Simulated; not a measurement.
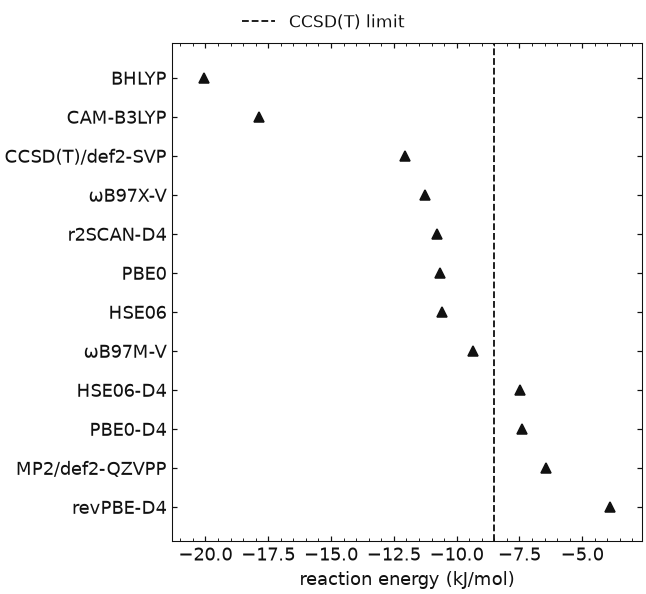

Electronic reaction energy of BSi₂NH₇Cl (BN([SiH3])[SiH2]Cl) + SiH₃O₂F (O[SiH](O)F) → BSiH₄O₂F (BO[SiH](O)F) + Si₂NH₆Cl ([SiH3]N[SiH2]Cl) (SMILES in brackets) at several levels (functionals in def2-TZVPP unless a basis is named), isolated molecules at PBE0-D4 triple-zeta geometries, minima by their frequencies, no zero-point or thermal terms. The line is frozen-core CCSD(T) at the basis limit (MP2 extrapolated from triple and quadruple zeta, plus CCSD(T) less MP2 in a smaller set). No dispersion term is added to BHLYP, CAM-B3LYP, PBE0 and HSE06. The distance of CCSD(T)/def2-SVP and MP2/def2-QZVPP to the limit includes basis error.

### Which level comes closest to the line (CCSD(T) limit), and which misses most?

Closest ωB97M-V (−9.3 kJ/mol), against −8.5 kJ/mol; farthest BHLYP (−20.0 kJ/mol).

### Give the values.

```csv
level,kJ/mol,less CCSD(T) limit
BHLYP,−20.0,−11.5
CAM-B3LYP,−17.9,−9.4
CCSD(T)/def2-SVP,−12.1,−3.5
ωB97X-V,−11.3,−2.7
r2SCAN-D4,−10.8,−2.2
PBE0,−10.7,−2.1
HSE06,−10.6,−2.1
ωB97M-V,−9.3,−0.8
HSE06-D4,−7.5,1.0
PBE0-D4,−7.4,1.1
MP2/def2-QZVPP,−6.4,2.1
revPBE-D4,−3.9,4.6
CCSD(T) limit,−8.5,0.0
```

Known limits of this run: one conformer of each flexible molecule.
